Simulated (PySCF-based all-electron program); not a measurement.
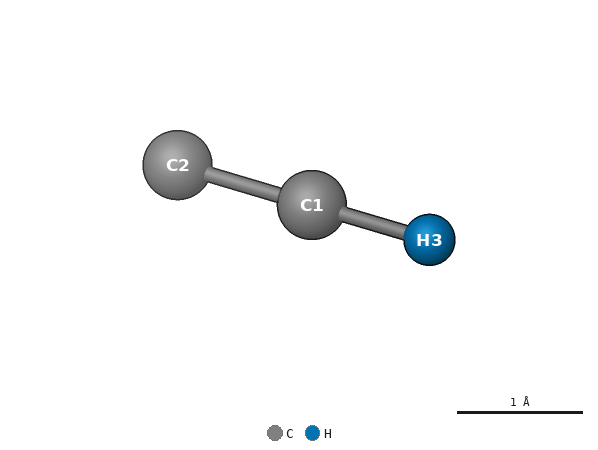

Figure drawn from computed geometries-based all-electron program.

The species is neutral and a spin doublet. Geometry: a fixed input geometry, not necessarily a minimum.

What is the geometry at C1?

C1 has 2 neighbours (C2 at 1.22, H3 at 1.06 Å); the arrangement is linear.
